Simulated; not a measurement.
**Pt(111) with 4 layers of random Pt-Rh, 2x2: scattering by chemical disorder**

Wanted: resistance against the alloy's length, first Pt(111) with 4 layers of random Pt-Rh, 2x2.

Calculated with an electronic-structure code; plane-wave DFT, PBE, PAW files; ballistic transport by layer matching (Landauer), zero bias; PAW set soft_1.

**1. Starting point**

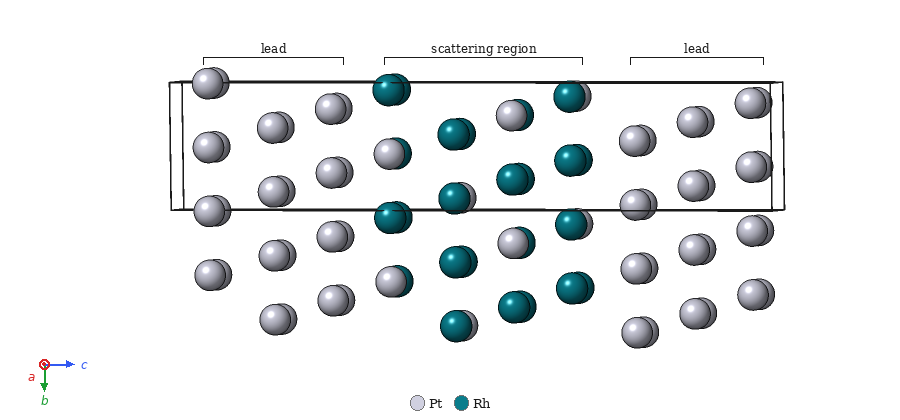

The starting structure, seen from the side, with the c axis across the page (platinum light grey, rhodium blue). 1×2×1 cells are drawn.

The cell holds 40 atoms: 28 Pt and 12 Rh. Its edges and angles: a = 5.546 Å, b = 5.546 Å, c = 22.699 Å, α = 93.5°, β = 86.5°, γ = 120.0°. It derives from Pt. Regions: lead, 24 atoms (24 Pt); scattering region, 16 atoms (12 Rh and 4 Pt). The structure is stacked along c, and the current runs across the ab planes.

**2. With 4 alloy layers**

In 4 layers a share of 0.75 of the sites is given to Rh at random. The layers about the cell's end stay perfect and serve as the lead. Disorder leaves little or no symmetry, which makes such runs dear. Energies from -0.05 to 0.05 eV in steps of 0.05 eV are too few for the program's thermal sum, so it prints no conductance; for a metal the transmission near the Fermi level serves, at a fraction of the cost.

Contents of input.yaml:

```yaml
crystal:
  lattice:
    - [5.5462627489, 0.0, 0.0]
    - [-2.7731313745, 4.8032044366, 0.0]
    - [1.3865656872, -0.8005340728, 22.6425228571]
  atoms:
    - { symbol: Pt, position: [0.9916666667, 0.0083333333, 0.05] }
    - { symbol: Pt, position: [0.9916666667, 0.5083333333, 0.05] }
    - { symbol: Pt, position: [0.4916666667, 0.0083333333, 0.05] }
    - { symbol: Pt, position: [0.4916666667, 0.5083333333, 0.05] }
    - { symbol: Pt, position: [0.1416666667, 0.3583333333, 0.15] }
    - { symbol: Pt, position: [0.1416666667, 0.8583333333, 0.15] }
    - { symbol: Pt, position: [0.6416666667, 0.3583333333, 0.15] }
    - { symbol: Pt, position: [0.6416666667, 0.8583333333, 0.15] }
    - { symbol: Pt, position: [0.2916666667, 0.2083333333, 0.25] }
    - { symbol: Pt, position: [0.2916666667, 0.7083333333, 0.25] }
    - { symbol: Pt, position: [0.7916666667, 0.2083333333, 0.25] }
    - { symbol: Pt, position: [0.7916666667, 0.7083333333, 0.25] }
    - { symbol: Rh, position: [0.9416666667, 0.0583333333, 0.35] }
    - { symbol: Pt, position: [0.9416666667, 0.5583333333, 0.35] }
    - { symbol: Rh, position: [0.4416666667, 0.0583333333, 0.35] }
    - { symbol: Rh, position: [0.4416666667, 0.5583333333, 0.35] }
    - { symbol: Rh, position: [0.0916666667, 0.4083333333, 0.45] }
    - { symbol: Pt, position: [0.0916666667, 0.9083333333, 0.45] }
    - { symbol: Rh, position: [0.5916666667, 0.4083333333, 0.45] }
    - { symbol: Rh, position: [0.5916666667, 0.9083333333, 0.45] }
    - { symbol: Rh, position: [0.2416666667, 0.2583333333, 0.55] }
    - { symbol: Rh, position: [0.2416666667, 0.7583333333, 0.55] }
    - { symbol: Pt, position: [0.7416666667, 0.2583333333, 0.55] }
    - { symbol: Rh, position: [0.7416666667, 0.7583333333, 0.55] }
    - { symbol: Rh, position: [0.8916666667, 0.1083333333, 0.65] }
    - { symbol: Rh, position: [0.8916666667, 0.6083333333, 0.65] }
    - { symbol: Pt, position: [0.3916666667, 0.1083333333, 0.65] }
    - { symbol: Rh, position: [0.3916666667, 0.6083333333, 0.65] }
    - { symbol: Pt, position: [0.0416666667, 0.4583333333, 0.75] }
    - { symbol: Pt, position: [0.0416666667, 0.9583333333, 0.75] }
    - { symbol: Pt, position: [0.5416666667, 0.4583333333, 0.75] }
    - { symbol: Pt, position: [0.5416666667, 0.9583333333, 0.75] }
    - { symbol: Pt, position: [0.1916666667, 0.3083333333, 0.85] }
    - { symbol: Pt, position: [0.1916666667, 0.8083333333, 0.85] }
    - { symbol: Pt, position: [0.6916666667, 0.3083333333, 0.85] }
    - { symbol: Pt, position: [0.6916666667, 0.8083333333, 0.85] }
    - { symbol: Pt, position: [0.8416666667, 0.1583333333, 0.95] }
    - { symbol: Pt, position: [0.8416666667, 0.6583333333, 0.95] }
    - { symbol: Pt, position: [0.3416666667, 0.1583333333, 0.95] }
    - { symbol: Pt, position: [0.3416666667, 0.6583333333, 0.95] }
kpoints:
  mp_grid: { grid: [5, 5, 1] }
hamiltonian:
  xc: pbe
  pseudopotentials: { kind: paw, paw: { folder: soft_1 } }
scf:
  occupations: { method: fermi_dirac, width: 0.1 }
output:
  transmission:
    leads: [[0, 4]]
    kmesh: [10, 10]
    e_range: [-0.05, 0.05]
    de: 0.05
  write_potential: true
  write_density: true
  volumetric_format: npy
```

Launch:

```
$ dft run input.yaml --threads 4 --pin off --max-ram 15360MiB --backend cpu --events-out ev --progress --plain --runs-dir out
```

Numbers of over 12 decimals in the logs are rounded to 6 here.

Output:

```text
Engine: dft, aarch64-unknown-linux-gnu
Pseudopotentials: kind: paw
Pseudopotential: Pt, paw, valence charge 18, recommended cutoff 420 eV (normal), soft_1/Pt.paw
Pseudopotential: Rh, paw, valence charge 17, recommended cutoff 420 eV (normal), soft_1/Rh.paw
Functional definition: PBE
  parameter kappa = 0.804
  parameter beta = 0.066725
  exchange = pbe_x(kappa = kappa, mu = beta*pi^2/3)
  correlation = pbe_c(beta = beta)
Crystal: 40 atoms, lattice volume = 603.193 Å³
Basis set: ecut = 420 eV, 11827 PW (Γ)
Bands: 425, of which v1, the nominal top of the filled ones, is band 354 counted from 1 (353 counted from 0)
Symmetry: 2 space group operations
Space group: C2 (ITA 5), of the structure as read, at distance tolerance 8.4e-5 Å
k-points: 9 of 25 (time reversal used)
Non-local potential: Pt, projectors of the file, l = 0: 3, l = 1: 2, l = 2: 2, l = 3: 1
Non-local potential: Rh, projectors of the file, l = 0: 3, l = 1: 2, l = 2: 2, l = 3: 1
PAW form: soft (Blöchl's): semilocal exchange-correlation on the pseudo side does not see the compensation charge
PAW one-centre angular grid: Pt, 590 points (default); XC on 64 Gauss nodes
PAW one-centre angular grid: Rh, 590 points (default); XC on 64 Gauss nodes
Initial density: superposition of atomic densities (chi_scale 0.1, normalization cell)
Initial wavefunctions: pseudopotential atomic-orbital guess
Functional: x = pbe(κ = 0.804, μ = 0.219515), c = pbe(β = 0.066725)
SCF iter   1: F=—  HF=-427549.768890 eV  |F-HF|=—  |Δ(HF+E_count)|=         —  Δρ=1.22e-1  dr2=1.56e3  ethr=3.10e-3  ⟨swp⟩=4.3  Hψ=11124  notcnv=0  defer=109
preconditioner: auto → Kerker (q_TF=auto, 2.802 Å⁻¹)  [metal: Δε(μ)=0.011 eV  Ē_g=7.690 eV  σ=0.100 eV  W_gap=0.03  n_scr=240 (ndim 8)  ℏωp=29.8 eV  f_vac=0.000  D(μ)=63.02/eV (n_scr^D=828)]
SCF iter   2: F=—  HF=-427533.670901 eV  |F-HF|=—  |Δ(HF+E_count)|=    1.61e1  Δρ=6.21e-2  dr2=5.07e2  ethr=3.10e-3  ⟨swp⟩=2.1  Hψ=6343  notcnv=0  defer=287
SCF iter   3: F=—  HF=-427527.871228 eV  |F-HF|=—  |Δ(HF+E_count)|=    5.80e0  Δρ=1.01e-2  dr2=5.05e0  ethr=3.10e-3  ⟨swp⟩=2.4  Hψ=5761  notcnv=0  defer=287
SCF iter   4: F=—  HF=-427527.686856 eV  |F-HF|=—  |Δ(HF+E_count)|=   1.84e-1  Δρ=5.09e-3  dr2=6.18e0  ethr=7.14e-4  ⟨swp⟩=2.0  Hψ=4506  notcnv=0  defer=288
SCF iter   5: F=—  HF=-427527.659370 eV  |F-HF|=—  |Δ(HF+E_count)|=   2.75e-2  Δρ=1.25e-3  dr2=3.31e-1  ethr=7.14e-4  ⟨swp⟩=1.0  Hψ=3520  notcnv=0  defer=288
SCF iter   6: F=—  HF=-427527.656769 eV  |F-HF|=—  |Δ(HF+E_count)|=   2.60e-3  Δρ=3.95e-4  dr2=1.84e-3  ethr=4.68e-5  ⟨swp⟩=1.0  Hψ=3520  notcnv=0  defer=288
SCF iter   7: F=—  HF=-427527.656639 eV  |F-HF|=—  |Δ(HF+E_count)|=   1.30e-4  Δρ=8.52e-5  dr2=7.06e-5  ethr=2.60e-7  ⟨swp⟩=2.0  Hψ=4268  notcnv=0  defer=288
SCF iter   8: F=—  HF=-427527.655445 eV  |F-HF|=—  |Δ(HF+E_count)|=   1.19e-3  Δρ=3.75e-5  dr2=9.78e-5  ethr=9.97e-9  ⟨swp⟩=2.0  Hψ=4717  notcnv=0  defer=294
SCF iter   9: F=—  HF=-427527.655444 eV  |F-HF|=—  |Δ(HF+E_count)|=   5.49e-7  Δρ=7.36e-6  dr2=1.43e-6  ethr=9.97e-9  ⟨swp⟩=1.0  Hψ=3520  notcnv=0  defer=294
SCF iter  10: F=-427527.655444 eV  HF=-427527.655444 eV  |F-HF|=1.68e-8  |Δ(HF+E_count)|=   2.44e-8  Δρ=1.64e-6  dr2=2.53e-8  ethr=1.41e-11  ⟨swp⟩=7.7  Hψ=10375  notcnv=0
SCF 1 converged in 10 iterations: F = -427527.655444 eV  dr2 = 2.53e-8
  greatest PAW one-centre occupation: 1.000 electrons in one spin orbital (limit 2), on the Pt atom at site 22 (counted from 0), in its partial waves of l = 0
transmission: 208 of 2080 steps passed
transmission: 416 of 2080 steps passed
[...]
transmission: 2080 of 2080 steps passed
SCF converged after 10 iterations
Free energy (F): -427527.655444 eV
Harris-Foulkes:  -427527.655444 eV  (|F-HF|=1.68e-8)
Internal energy: -427525.391058 eV  (E = F + TS)
E sigma→0 (E₀):  -427526.523251 eV
Entropy (-TS):   -2.264386 eV (-56.610 meV/atom)
Fermi energy:    22.377231 eV
--- Per-component energies (eV) ---
  E_band       = -5092.973969
  E_kinetic    = 23133.770922
  E_local      = -59569.827885  (includes V_loc(G=0)·N_el)
  E_nonlocal   = 9288.797985
  E_hartree    = 22516.447990
  E_xc         = -8919.955945
  E_vxc        = -10628.677019  (∫ρ·V_xc dr)
  E_paw        = -308784.535216  (= ΣΔE_a)
  E_vpaw       = -12349.972033  (= ΣTr[D̂ρ^β])
  E_aug_tail   = 0.031852  (compensation charges beyond the density's cutoff)
  E_ewald      = -105190.120761
  E_smearing   = -2.264386  (= −TS)
  E_closure    = -0.000000  (closes the sum)
  Σ components = -427527.655444   (vs F -427527.655444, Δ=0.00e0)
--- Band table (eV; the first three rows and the last of 9) ---
  k-point 0: bands = [... 350 lower, 22.6134, 22.6138, 22.6383, 22.6715, 22.6757, 22.7141, 22.7212, 22.7512, ... 67 higher]
  k-point 1: bands = [... 350 lower, 22.4080, 22.4185, 22.4619, 22.4886, 22.5228, 22.5323, 22.5412, 22.5531, ... 67 higher]
  k-point 2: bands = [... 350 lower, 22.1967, 22.2636, 22.3069, 22.3401, 22.3503, 22.3580, 22.4061, 22.4180, ... 67 higher]
  k-point 8: bands = [... 350 lower, 22.2554, 22.3058, 22.3611, 22.3681, 22.3982, 22.4142, 22.4219, 22.4831, ... 67 higher]
--- Transmission ---
  basis      : 241 plane waves across, 40 finite elements along
  points     : 52, standing for a mesh of 10 x 10
  energies   : 3 from -0.050000 to 0.050000 eV about the Fermi level, 0.050000 eV apart; the leads are filled to 0.000000 eV, and channels, transmission and decay are at 0.000000 eV
  crystal 0  : Pt4, at the sites [0, 4], period 2.2643 Å, over 13.59 Å; its Hamiltonian steps by up to 10.5 meV
    offset         : up to 0.0000 Å between an atom of the period and one for which it stands
    channels       : 6.890000e0 a spin
    conductance    : none, the energies end too early or step too widely for 300 K: set another output.transmission.e_range or a lower de, or, where they end at an eighth of basis.ecutwfc, a higher one
  junction   : crystal 0 to crystal 0, 0.70 to 21.08 Å
    transmission   : 4.474950e0 a spin
    conductance    : none, the energies end too early or step too widely for 300 K: set another output.transmission.e_range or a lower de, or, where they end at an eighth of basis.ecutwfc, a higher one
```

Wall time 7.4 min (4 threads of Arm Neoverse V1, shared host); peak memory 5.1 GiB.

This step gave:

```yaml
free_energy: -427527.6554 eV
energy_at_zero_smearing: -427526.5233 eV
fermi_energy: 22.38 eV
cell_area: 26.64 Å²
transmission_per_spin_nearest_the_fermi_level: 4.475
open_channels_per_spin_nearest_the_fermi_level: 6.89
step_of_the_lead_s_potential: 10.5 meV
```

Per spin. Transmission, zone mean against energy, zero at the Fermi level:

```
energy (eV)  transmission, zone mean
    -0.0500                     4.71
     0.0000                     4.47
     0.0500                     4.24
```

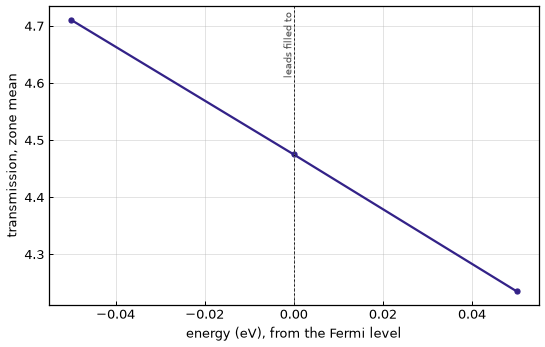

Transmission, zone mean, plotted against energy.

Per spin. The open channels, zone mean, lead by energy, zero at the Fermi level:

```
energy (eV)  open channels, zone mean, lead
    -0.0500                            7.04
     0.0000                            6.89
     0.0500                            6.21
```

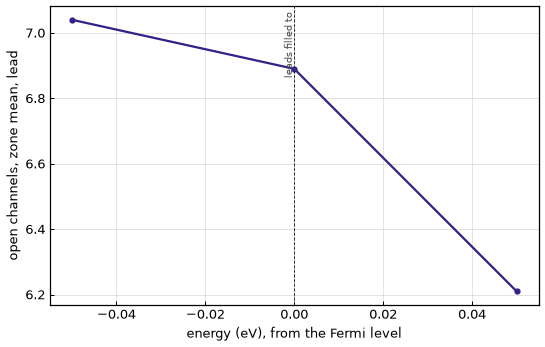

Open channels, zone mean, lead, plotted against energy.

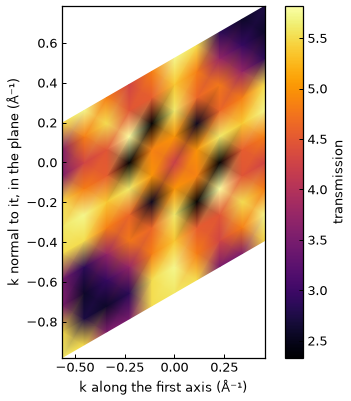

Transmission over k1 and k2. At 0.0000 eV from the Fermi level.

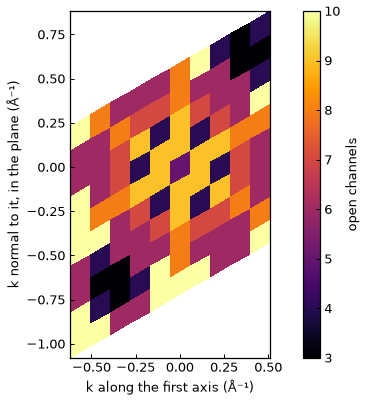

Open channels over k1 and k2. At 0.0000 eV from the Fermi level.

Over the solved energies the transmission per spin lies between 4.24 and 4.71, out of 6.71 channels of the lead on average (up to 7.04).

**3. With 8 alloy layers**

System of this step: Pt(111) with 8 layers of random Pt-Rh, 2x2. The cell holds 56 atoms: 32 Pt and 24 Rh. Its edges and angles: a = 5.546 Å, b = 5.546 Å, c = 31.740 Å, α = 87.5°, β = 92.5°, γ = 120.0°. It derives from Pt. Regions: lead, 24 atoms (24 Pt); scattering region, 32 atoms (8 Pt and 24 Rh). The structure is stacked along c, and the current runs across the ab planes.

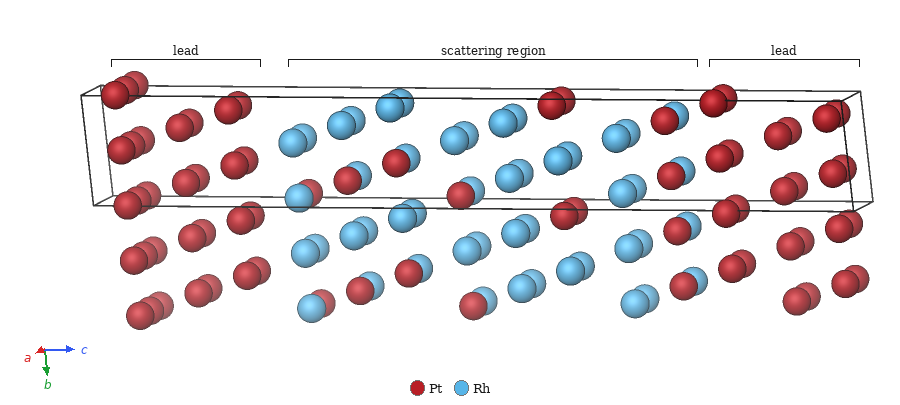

The cell of this step (platinum red, rhodium blue). 1×2×1 cells are drawn. Some periodic images of atoms are drawn too.

Contents of input.yaml:

```yaml
crystal:
  lattice:
    - [5.5462627489, 0.0, 0.0]
    - [-2.7731313745, 4.8032044366, 0.0]
    - [-1.3865656872, 0.8005340728, 31.6995319999]
  atoms:
    - { symbol: Pt, position: [0.005952381, 0.994047619, 0.0357142857] }
    - { symbol: Pt, position: [0.005952381, 0.494047619, 0.0357142857] }
    - { symbol: Pt, position: [0.505952381, 0.994047619, 0.0357142857] }
    - { symbol: Pt, position: [0.505952381, 0.494047619, 0.0357142857] }
    - { symbol: Pt, position: [0.1845238095, 0.3154761905, 0.1071428571] }
    - { symbol: Pt, position: [0.1845238095, 0.8154761905, 0.1071428571] }
    - { symbol: Pt, position: [0.6845238095, 0.3154761905, 0.1071428571] }
    - { symbol: Pt, position: [0.6845238095, 0.8154761905, 0.1071428571] }
    - { symbol: Pt, position: [0.3630952381, 0.1369047619, 0.1785714286] }
    - { symbol: Pt, position: [0.3630952381, 0.6369047619, 0.1785714286] }
    - { symbol: Pt, position: [0.8630952381, 0.1369047619, 0.1785714286] }
    - { symbol: Pt, position: [0.8630952381, 0.6369047619, 0.1785714286] }
    - { symbol: Pt, position: [0.0416666667, 0.9583333333, 0.25] }
    - { symbol: Rh, position: [0.0416666667, 0.4583333333, 0.25] }
    - { symbol: Rh, position: [0.5416666667, 0.9583333333, 0.25] }
    - { symbol: Rh, position: [0.5416666667, 0.4583333333, 0.25] }
    - { symbol: Rh, position: [0.2202380952, 0.2797619048, 0.3214285714] }
    - { symbol: Rh, position: [0.2202380952, 0.7797619048, 0.3214285714] }
    - { symbol: Rh, position: [0.7202380952, 0.2797619048, 0.3214285714] }
    - { symbol: Pt, position: [0.7202380952, 0.7797619048, 0.3214285714] }
    - { symbol: Rh, position: [0.3988095238, 0.1011904762, 0.3928571429] }
    - { symbol: Rh, position: [0.3988095238, 0.6011904762, 0.3928571429] }
    - { symbol: Rh, position: [0.8988095238, 0.1011904762, 0.3928571429] }
    - { symbol: Pt, position: [0.8988095238, 0.6011904762, 0.3928571429] }
    - { symbol: Rh, position: [0.0773809524, 0.9226190476, 0.4642857143] }
    - { symbol: Rh, position: [0.0773809524, 0.4226190476, 0.4642857143] }
    - { symbol: Pt, position: [0.5773809524, 0.9226190476, 0.4642857143] }
    - { symbol: Rh, position: [0.5773809524, 0.4226190476, 0.4642857143] }
    - { symbol: Rh, position: [0.255952381, 0.244047619, 0.5357142857] }
    - { symbol: Rh, position: [0.255952381, 0.744047619, 0.5357142857] }
    - { symbol: Rh, position: [0.755952381, 0.244047619, 0.5357142857] }
    - { symbol: Rh, position: [0.755952381, 0.744047619, 0.5357142857] }
    - { symbol: Pt, position: [0.4345238095, 0.0654761905, 0.6071428571] }
    - { symbol: Rh, position: [0.4345238095, 0.5654761905, 0.6071428571] }
    - { symbol: Pt, position: [0.9345238095, 0.0654761905, 0.6071428571] }
    - { symbol: Rh, position: [0.9345238095, 0.5654761905, 0.6071428571] }
    - { symbol: Rh, position: [0.1130952381, 0.8869047619, 0.6785714286] }
    - { symbol: Rh, position: [0.1130952381, 0.3869047619, 0.6785714286] }
    - { symbol: Rh, position: [0.6130952381, 0.8869047619, 0.6785714286] }
    - { symbol: Rh, position: [0.6130952381, 0.3869047619, 0.6785714286] }
    - { symbol: Rh, position: [0.2916666667, 0.2083333333, 0.75] }
    - { symbol: Rh, position: [0.2916666667, 0.7083333333, 0.75] }
    - { symbol: Pt, position: [0.7916666667, 0.2083333333, 0.75] }
    - { symbol: Pt, position: [0.7916666667, 0.7083333333, 0.75] }
    - { symbol: Pt, position: [0.4702380952, 0.0297619048, 0.8214285714] }
    - { symbol: Pt, position: [0.4702380952, 0.5297619048, 0.8214285714] }
    - { symbol: Pt, position: [0.9702380952, 0.0297619048, 0.8214285714] }
    - { symbol: Pt, position: [0.9702380952, 0.5297619048, 0.8214285714] }
    - { symbol: Pt, position: [0.1488095238, 0.8511904762, 0.8928571429] }
    - { symbol: Pt, position: [0.1488095238, 0.3511904762, 0.8928571429] }
    - { symbol: Pt, position: [0.6488095238, 0.8511904762, 0.8928571429] }
    - { symbol: Pt, position: [0.6488095238, 0.3511904762, 0.8928571429] }
    - { symbol: Pt, position: [0.3273809524, 0.1726190476, 0.9642857143] }
    - { symbol: Pt, position: [0.3273809524, 0.6726190476, 0.9642857143] }
    - { symbol: Pt, position: [0.8273809524, 0.1726190476, 0.9642857143] }
    - { symbol: Pt, position: [0.8273809524, 0.6726190476, 0.9642857143] }
kpoints:
  mp_grid: { grid: [5, 5, 1] }
hamiltonian:
  xc: pbe
  pseudopotentials: { kind: paw, paw: { folder: soft_1 } }
scf:
  occupations: { method: fermi_dirac, width: 0.1 }
output:
  transmission:
    leads: [[0, 4]]
    kmesh: [10, 10]
    e_range: [-0.05, 0.05]
    de: 0.05
  write_potential: true
  write_density: true
  volumetric_format: npy
```

Output:

```text
[...]
Crystal: 56 atoms, lattice volume = 844.470 Å³
Basis set: ecut = 420 eV, 16521 PW (Γ)
Bands: 591, of which v1, the nominal top of the filled ones, is band 492 counted from 1 (491 counted from 0)
Symmetry: 1 space group operations
[...]
k-points: 13 of 25 (time reversal used)
[...]
SCF iter   1: F=—  HF=-554496.881437 eV  |F-HF|=—  |Δ(HF+E_count)|=         —  Δρ=1.29e-1  dr2=5.17e3  ethr=3.10e-3  ⟨swp⟩=4.1  Hψ=21976  notcnv=0  defer=192
[...]
SCF iter  11: F=-554461.962684 eV  HF=-554461.962684 eV  |F-HF|=8.27e-8  |Δ(HF+E_count)|=   3.15e-8  Δρ=8.33e-7  dr2=8.50e-8  ethr=1.02e-11  ⟨swp⟩=7.9  Hψ=22945  notcnv=0
SCF 1 converged in 11 iterations: F = -554461.962684 eV  dr2 = 8.50e-8
[...]
transmission: 300 of 2964 steps passed
transmission: 594 of 2964 steps passed
[...]
transmission: 2964 of 2964 steps passed
SCF converged after 11 iterations
Free energy (F): -554461.962684 eV
[...]
Internal energy: -554458.810349 eV  (E = F + TS)
E sigma→0 (E₀):  -554460.386517 eV
Entropy (-TS):   -3.152335 eV (-56.292 meV/atom)
Fermi energy:    21.917220 eV
[...]
--- Band table (eV; the first three rows and the last of 13) ---
  k-point 0: bands = [... 488 lower, 22.2427, 22.2521, 22.2614, 22.2728, 22.2758, 22.2881, 22.2987, 22.3012, ... 95 higher]
  k-point 1: bands = [... 488 lower, 21.9819, 21.9955, 22.0173, 22.0371, 22.0468, 22.0704, 22.0758, 22.0975, ... 95 higher]
  k-point 2: bands = [... 488 lower, 21.7211, 21.7248, 21.7863, 21.8302, 21.8480, 21.8847, 21.8923, 21.9158, ... 95 higher]
  k-point 12: bands = [... 488 lower, 21.8181, 21.8636, 21.8752, 21.8776, 21.9065, 21.9210, 21.9318, 21.9457, ... 95 higher]
--- Transmission ---
  basis      : 241 plane waves across, 57 finite elements along
  points     : 52, standing for a mesh of 10 x 10
[...]
channels       : 7.010000e0 a spin
[...]
junction   : crystal 0 to crystal 0, 0.70 to 30.13 Å
    transmission   : 3.979370e0 a spin
[...]
```

It took 16 min on 4 threads; peak memory 9.5 GiB; 63 min of CPU time.

Numbers from this step:

```
free energy                                    : -554461.9627 eV
energy at zero smearing                        : -554460.3865 eV
Fermi energy                                   : 21.92 eV
transmission per spin nearest the Fermi level  : 3.979
open channels per spin nearest the Fermi level : 7.01
step of the lead's potential                   : 7.3 meV
```

Per spin. The transmission, zone mean by energy, zero at the Fermi level:

```
energy (eV)  transmission, zone mean
    -0.0500                     4.15
     0.0000                     3.98
     0.0500                     3.92
```

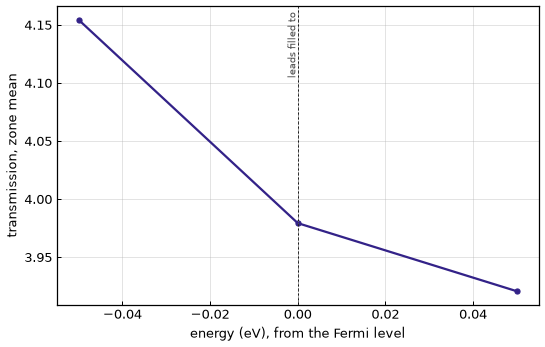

Transmission, zone mean, plotted against energy.

Over the solved energies the transmission per spin lies between 3.92 and 4.15, out of 6.79 channels of the lead on average (up to 7.08).

(Continued in part 2 of 2.)

[Logs are printed without paths, hosts, clocks, repeated set-up lines and the standing remarks that a program may print on its own settings, such as how far it seeks lower states.]

[Hosts, paths, dates, database ids (printed as entryN), source tags and the programs' standing remarks are cut or masked in the printed files.]
